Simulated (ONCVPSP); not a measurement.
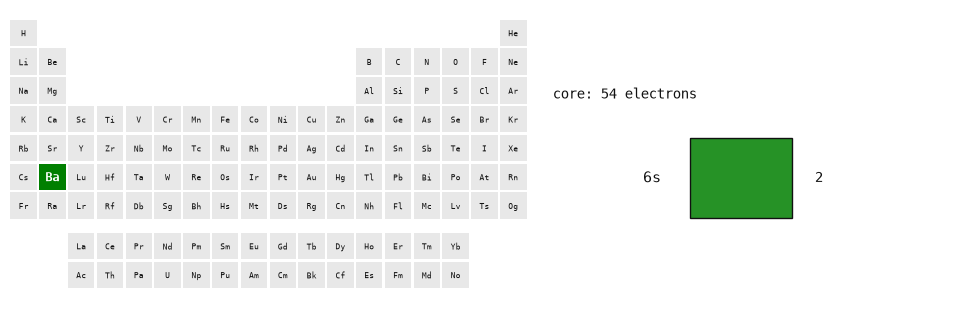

*Left, the place of barium in the periodic table; right, the valence shells of the reference configuration: a box for each of the 2l + 1 orbitals, shaded by the share of the shell that is filled, with the electron count at the right. The shells are those of the unaltered input.*

## Pseudopotential generation, with input and output: Ba

System: barium (Ba, Z = 56), core [Xe], reference valence 6s2, valence charge 2. (This line and the method describe the unaltered input from which the odd one was made.)
Method: ONCV potential, PBEsol, scalar-relativistic, made with ONCVPSP 4.0.1.

## Input
```
# ATOM AND REFERENCE CONFIGURATION
# atsym  z   nc   nv     iexc    psfile
  Ba 56.00   11    1  -116133      upf
#
#   n    l    f
    1    0    2.00
    2    0    2.00
    2    1    6.00
    3    0    2.00
    3    1    6.00
    3    2   10.00
    4    0    2.00
    4    1    6.00
    4    2   10.00
    5    0    2.00
    5    1    6.00
    6    0    2.00
#
# PSEUDOPOTENTIAL AND OPTIMIZATION
# lmax
    2
#
#   l,   rc,      ep,       ncon, nbas, qcut
    0    4.00    0.00    3    6    1.40
    1    3.55    0.39    5    5    1.80
    2    3.35    0.43    4    7    3.30
#
# LOCAL POTENTIAL
# lloc, lpopt,  rc(5),   dvloc0
    4    5    2.40   -1.00
#
# VANDERBILT-KLEINMAN-BYLANDER PROJECTORs
# l, nproj, debl
    0    2    3.00
    1    2    2.80
    2    2    3.30
#
# MODEL CORE CHARGE
# icmod, fcfact, rcfact
    2    0.20    0.65
#
# LOG DERIVATIVE ANALYSIS
# epsh1, epsh2, depsh
   -2.00    5.00    0.02
#
# OUTPUT GRID
# rlmax, drl
    6.00    0.01
#
# TEST CONFIGURATIONS
# ncnf
    4
# nvcnf
#   n    l    f
    1
    6    0    1.00
#
    1
    6    0    1.50
#
    2
    6    0    1.00
    6    1    1.00
#
    2
    6    0    1.50
    5    2    0.50
#
```

Hardware: 1 CPU thread, shared host.

Command:
```bash
oncvpsp.x < Ba.dat > Ba.out
```

## Output (extracts)
```
ONCVPSP  (Optimized Norm-Conservinng Vanderbilt PSeudopotential)
scalar-relativistic version 4.0.1

ONCVPSP  (Optimized Norm-Conservinng Vanderbilt PSeudopotential)
scalar-relativistic version 4.0.1 03/01/2019

While it is not required under the terms of the GNU GPL, it is
suggested that you cite D. R. Hamann, Phys. Rev. B 88, 085117 (2013)
in any publication utilizing these pseudopotentials.

test_data: must have ncon+3 <= nbas <= ncon+5, l=   1
 for nproj=2
ERROR: test_data found   1 ERROR; stopping
```

## What the run reported

- outcome: refused by the program

## Diagnosis

One thing in this input was made wrong on purpose: nbas of l = 1 set to 5. The generator stopped with the message “test_data: must have ncon+3 <= nbas <= ncon+5, l= 1”. In words: the input breaks a rule of the program on the basis size: nbas must lie between ncon + 3 and ncon + 5.

Time and hardware: the ONCVPSP run behind this lasted 0.01 s of wall time on one thread (processor not recorded).
